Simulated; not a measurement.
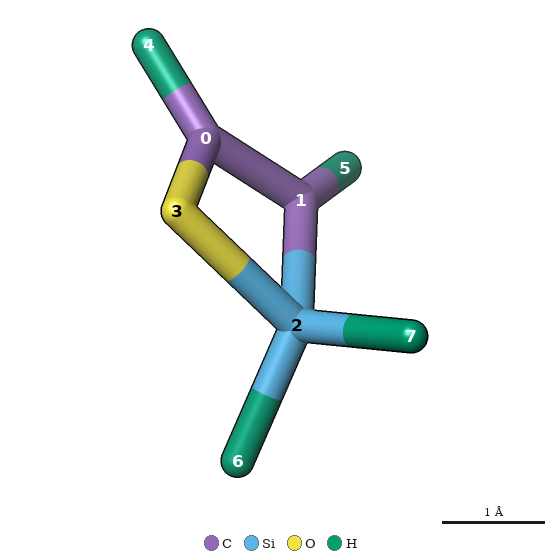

Starting geometry of the run. Atoms are numbered from 0, in the order of the input.

Input:

```yaml
crystal:
  periodic: [false, false, false]
  atoms:
    - {symbol: C, position_ang: [-0.660030, 0.775696, -0.483416]}
    - {symbol: C, position_ang: [0.231507, 0.827970, 0.520582]}
    - {symbol: Si, position_ang: [0.438377, -0.950254, 0.144236]}
    - {symbol: O, position_ang: [-0.745066, -0.496278, -1.010292]}
    - {symbol: H, position_ang: [-1.300842, 1.528724, -0.935940]}
    - {symbol: H, position_ang: [0.517395, 1.671814, 1.124048]}
    - {symbol: H, position_ang: [1.681928, -1.437625, -0.499978]}
    - {symbol: H, position_ang: [-0.071069, -1.977148, 1.084958]}
basis:
  gaussian: {orbitals: "6-31G*"}
hamiltonian: {xc: {name: revPBE}, dispersion: d3bjatm}
md: {timestep: 1 fs, n_steps: 30, ensemble: nve, temperature: 500, initial_velocities: maxwell_boltzmann, seed: 518}
```

It was started with:

```sh
dft run in.yaml --threads 2 --pin off --events-out ev --progress --plain --max-ram 4352MiB
```

What the program printed (its end):

```
mean field -12059.34162878 eV, -443.1726307424 hartree, gradient 1.4e-5 eV, S^2 0.000000; 1 other end points of the search recorded, 0 dependent functions left out
the calculation of the forces begins
reference -12059.34166425 eV, -443.1726320459 hartree; 19, 19 occupied and 53, 53 virtual orbitals, 843 factors
md step    30: t =    30.00 fs  T =   338.0 K  F+E_penalty+E_count = -12059.71667996 eV  E_kin = 0.262123 eV  conserved = -12059.45455708 eV  (27 SCF iters, 3 dispersion substeps)
Total energy: -12059.71671543 eV, -443.1864149223 hartree
Atom 0 at    -0.625111     0.767883    -0.539999 Å, force     0.492297     0.736076     1.532201 eV/Å
Atom 1 at     0.203804     0.831560     0.579747 Å, force    -1.080261    -1.576001    -1.913743 eV/Å
Atom 2 at     0.467396    -0.958163     0.168476 Å, force    -0.485782     0.345193    -0.356701 eV/Å
Atom 3 at    -0.820202    -0.478588    -1.025871 Å, force     0.485362    -1.099397     0.108848 eV/Å
Atom 4 at    -1.155805     1.575874    -1.029205 Å, force    -0.264158     0.429097    -0.395219 eV/Å
Atom 5 at     0.526681     1.742443     0.986596 Å, force     0.679467     1.117526     0.940619 eV/Å
Atom 6 at     1.661236    -1.372899    -0.593071 Å, force     0.415874     0.036737    -0.231612 eV/Å
Atom 7 at     0.093343    -2.169745     0.949894 Å, force    -0.242799     0.010769     0.315607 eV/Å
Dipole moment:     0.168384     0.099290     0.134598 e Å
```

The run converged.

Time and hardware: the run behind this (8 atoms in its input) took 34 s on 2 threads of Arm Neoverse V1. The host was shared, so the time is rough. The program was a development build.
